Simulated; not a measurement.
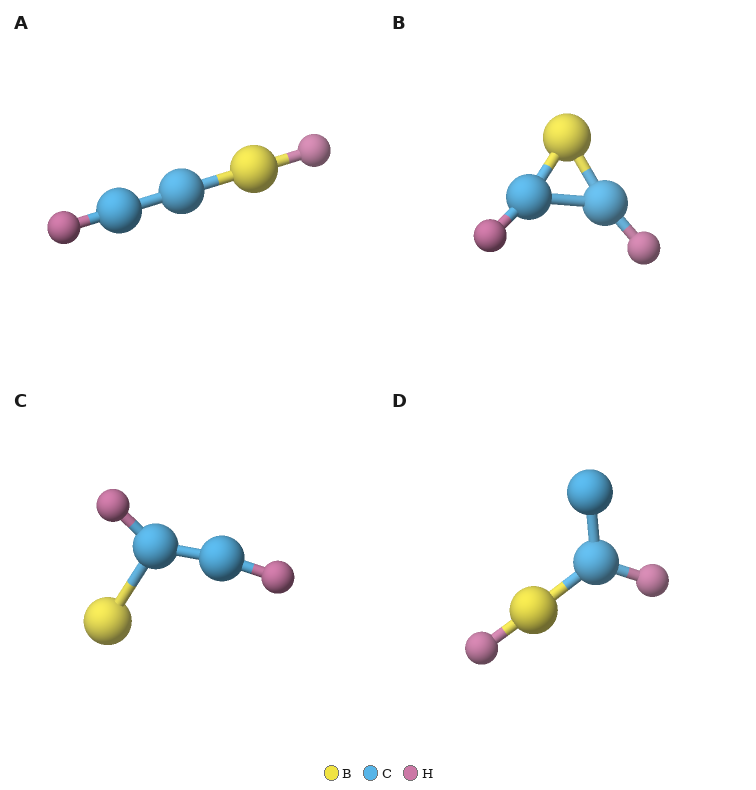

4 stationary structures of one formula. The species has charge +1 and is a spin singlet. Geometries: PBE0-D4/def2-TZVP. Electronic energies: RHF-CCSD(T) (frozen core)/def2-TZVPP, without zero-point energy. No frequency run is at hand to confirm each as a minimum.

Question: Which structure is the most stable?

Answer: A is lowest (C∞v); B lies 28.8 kcal/mol above it (C2v), D lies 56.4 kcal/mol above it (Cs), C lies 60.6 kcal/mol above it (Cs).

Time and hardware: 4 timed runs behind this (CCSD(T)/def2-TZVPP) took 1.9 to 4.3 s of wall time each, on 2 threads of Arm Neoverse V2 or Intel Xeon Platinum 8175M. Shared hosts; development build.
